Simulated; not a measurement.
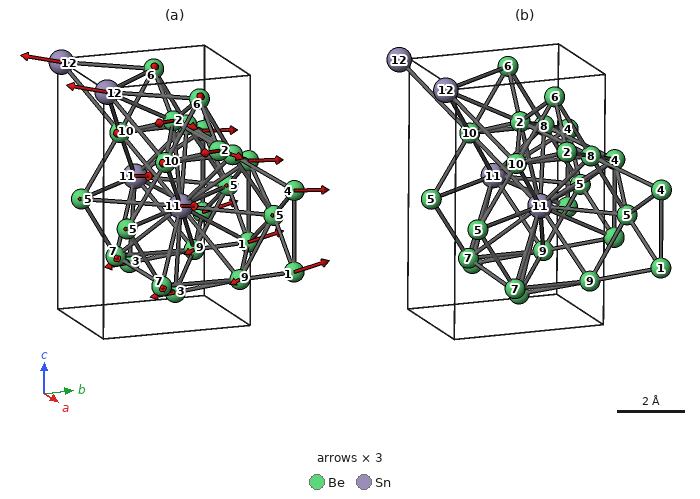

The structure of crystalline Be₅Sn (a generated structure, set up in P1) (coarse preliminary run) before (left) and after (right) a relaxation, at one scale. The red arrows give the displacements (the part carried along by the change of the cell is left out), 3 times their true length.

Style: ball-and-stick. Shown: the cell of the calculation, repeated 2 × 1 × 1 with one cell outlined, slightly off an axis.

Theory: DFT PBE, scalar-relativistic, plane waves, PAW. Set-up: plane-wave cutoff 420 eV; k-point mesh 6 × 6 × 4; occupations gaussian; smearing width 0.2 eV; no spin polarisation; cell and atoms relaxed; force threshold 0.025 eV/Å; at most 60 steps.

**Summarise the run.**

The run was cut off at its time limit before the relaxation converged, so the last structure is only a point on the way. Over 6 accepted moves (8 points after the start) the energy falls by 0.607 eV per cell of the calculation. Largest force component: 0.96 eV/Å at the start, 0.063 eV/Å at the end. Pressure: 2.92 GPa at the start and −0.06 GPa at the end. The line search rejected the trial steps at points 3, 7 of the run, counted from 0. Sn12 moves most relative to the cell: 0.43 Å roughly along [−1 −3 0]. By element the largest moves are Sn 0.43 Å, Be 0.40 Å. The volume changes by +3.3 %, with a 3.604 → 3.666 Å (+1.7 %), b 4.732 → 4.807 Å (+1.6 %), c 7.780 → 7.776 Å (−0.1 %), α 90.8° → 90.0°, γ 89.5° → 89.4°. Among the contacts that change: Be6–Sn12 2.844 → 3.326 Å, Be2–Be4 2.731 → 2.283 Å, Be1–Be3 2.710 → 2.287 Å, Be6–Sn12 (another image) 3.130 → 2.763 Å. Bond angles that change, for instance: Be10–Be8–Sn12 119.4° → 107.7°, Be3–Be7–Be3 105.1° → 116.1°, Be1–Be7–Be3 74.5° → 63.9°. The space group stays P1 (No. 1).

Timing: the PBE cell relaxation behind this (12 atoms in its input) was stopped at its time limit after 6.9 min of wall time on one thread of Arm Neoverse V1, with a peak memory of 0.55 GiB. Command: `dft run input.yaml --threads 1 --pin off --max-ram 2048MiB --backend cpu --events-out ev --progress --plain --runs-dir out`. The host was shared, and the program was a development build.
